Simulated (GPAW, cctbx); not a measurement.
# Where the spherical-atom model fails for Mn₃AgN

Mn₃AgN (space group Pm3̄m, No. 221); a = 3.993 Å. X-ray intensities were simulated from a PBE density from GPAW (a 550 eV cutoff and 6 × 6 × 6 k-points), with known thermal motion and noise (60,000 counts for the strongest reflection, and 0.5 % on top), and then refined in cctbx with spherical atoms, as is usual. The goodness of fit tells how far the misfit exceeds the noise, for three ranges of the data; d is the spacing of the reflecting planes.

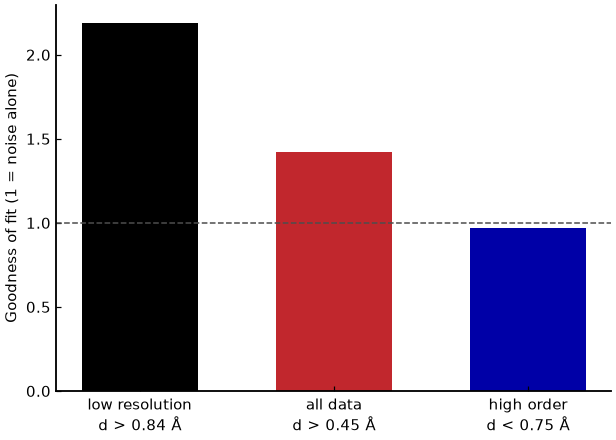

With the low-resolution data alone the goodness of fit is 2.2, with the high-order data 1.0. Electrons moved by bonding scatter mostly to low angles, and spherical atoms can't follow them there. In all three fits the displacement parameters stay within 5 % or three standard uncertainties of the true ones.

The run says nothing on whether this crystal structure is the stable one.

What the underlying runs cost (Mn3AgN), on shared hosts:

| program | run | level | atoms | k-mesh | cutoff | hardware | runs | wall time |
| --- | --- | --- | --- | --- | --- | --- | --- | --- |
| GPAW | SCF and density | PBE, spin-polarised | 5 | 6×6×6 | 550 eV | 4 MPI ranks of Arm Neoverse V2 | 1 | 28 s |
| cctbx | simulated reflections | – | – | – | – | 1 thread of Arm Neoverse V2 | 1 | 0.25 s |
| cctbx | refinement | – | – | – | – | 1 thread of Arm Neoverse V2 | 3 | 0.35 to 0.42 s each |

Each time is that of one step. Some steps read the files of earlier runs, which need not all be listed here.
